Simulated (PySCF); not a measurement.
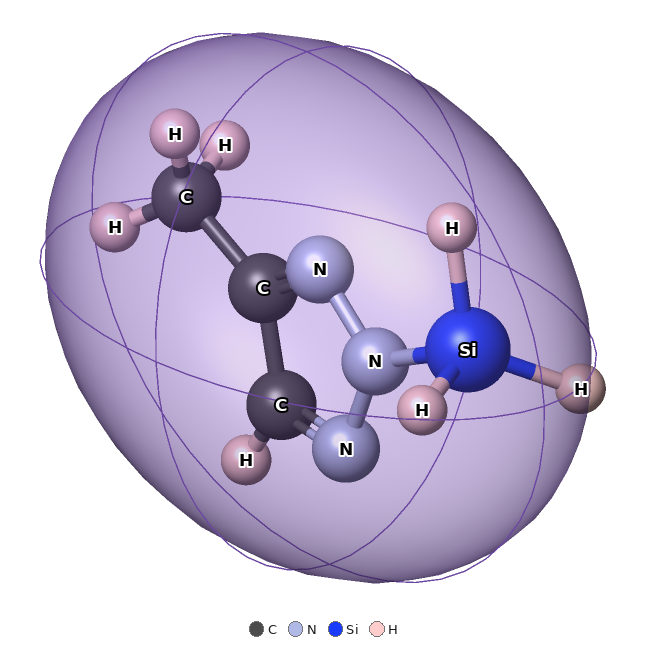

The ellipsoid shows the static dipole polarisability: its half-axes are proportional to the principal values. Geometry: a distorted geometry made from a computed GFN2-xTB structure, not a minimum. Level of theory: CAM-B3LYP/def2-SVPD (PySCF 2.14.0).

Give the principal values, the mean and the anisotropy.

Principal values 59.7, 79.9, 105.5 bohr³; mean 81.7 bohr³ (12.11 Å³); anisotropy 39.7 bohr³, so the longest axis is 1.77 times the shortest.

Timing: the TDDFT CAM-B3LYP/def2-SVPD run behind this (14 atoms in its input) needed 83 s on one thread (processor not recorded).
